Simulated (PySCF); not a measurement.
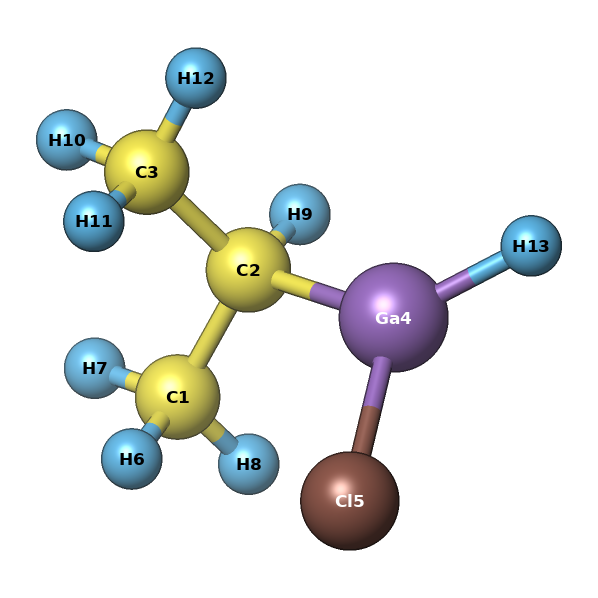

The geometry was computed by an optimisation with PBE0-D3(BJ)/def2-SVP. No frequency run is at hand to confirm it as a minimum. Level of theory: delta-SCF UKS SCAN, def2-TZVP on the ionised atom, pcseg-1 elsewhere, spin-free X2C (PySCF 2.14.0).

Give the core-electron binding energies (to vacuum; p and d levels without spin–orbit splitting) of C1 1s, C2 1s, Cl5 1s, Cl5 2p.

```csv
atom,level,binding energy (eV)
C1,1s,291.0
C2,1s,290.8
Cl5,1s,2831.7
Cl5,2p,206.1
```

The PySCF run behind this (13 atoms in its input) took 22 s (wall time) on one thread of Arm Neoverse V2, with a peak memory of 0.52 GiB. The host was shared with other jobs.
